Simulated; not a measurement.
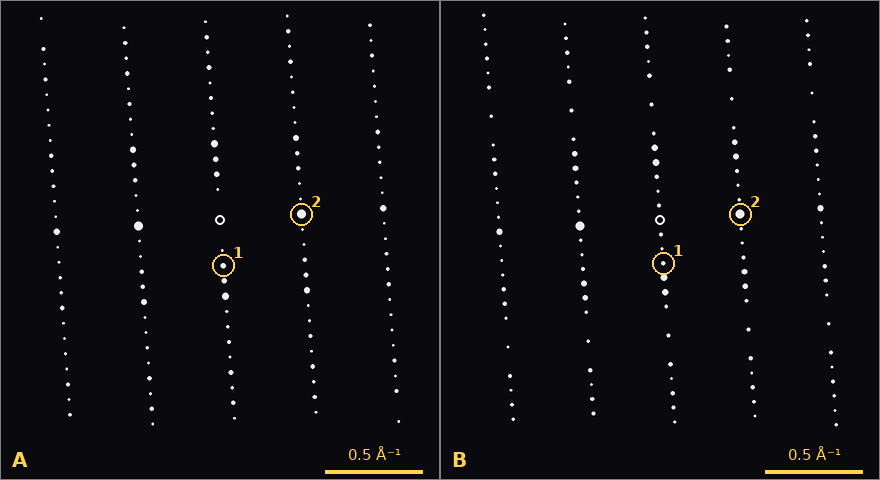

Kinematic electron diffraction patterns (200 kV, B = 0.5 Å², same scale) along [110] of the run's own cell, for the start and the end of one relaxation of CsCd4Sb3 with DFT, PAW plane waves, r2scan. k mesh 5×5×5. The start is a generated model structure, and the relaxation ends in the nearest stationary point of its symmetry, not necessarily the ground state. Spot 1 is 0 0 -3 and spot 2 is -1 1 0 in both.

Start structure:

```
CELL_PARAMETERS angstrom
2.36176 4.09069 0.00000
-2.36176 4.09069 0.00000
0.00000 -2.72712 12.64493
ATOMIC_POSITIONS crystal
Cd 0.08918 0.08918 0.26754
Cd 0.91082 0.91082 0.73246
Cd 0.30141 0.30141 0.90423
Cd 0.69859 0.69859 0.09577
Sb 0.22775 0.22775 0.68325
Sb 0.77225 0.77225 0.31675
Sb 0.00000 0.00000 0.00000
Cs 0.50000 0.50000 0.50000
```

Question: Which pattern belongs to the start structure, and which to the relaxed one?

Answer: A is the start: its cell gives d(1) = 4.215 Å, d(2) = 2.362 Å and an angle of 90.0°. B is the relaxed structure, with d(1) = 4.454 Å (+5.7 %), d(2) = 2.403 Å (+1.7 %) and 90.0°.

Question: Name reflections whose intensity changes strongly on relaxation.

Answer: 0 0 4 goes from 13 to 35 % of the strongest spot; 1 -1 -4 goes from 5.2 to 14 % of the strongest spot; 0 0 3 goes from 14 to 5.3 % of the strongest spot.

Question: Summarise the relaxation behind the change.

Answer: The volume changed by +9.4 % to 33.41 Å³ an atom; with the mean shift removed, the atoms moved by up to 0.28 Å relative to the cell; the space group stayed R-3m (No. 166); the free energy fell by 44 meV an atom. Relaxed cell: a = 4.806 Å, b = 4.806 Å, c = 13.646 Å, α = 100.14°, β = 100.14°, γ = 60.00°.

Time and hardware: the run behind this (8 atoms in its input) took 3.7 min of wall time on 2 threads of Arm Neoverse V1. The command was `dft run input.yaml --threads 2 --pin off --max-ram 3584MiB --backend cpu --events-out ev --progress --plain --runs-dir out`. The host was shared, so the time is rough. The program was a development build.
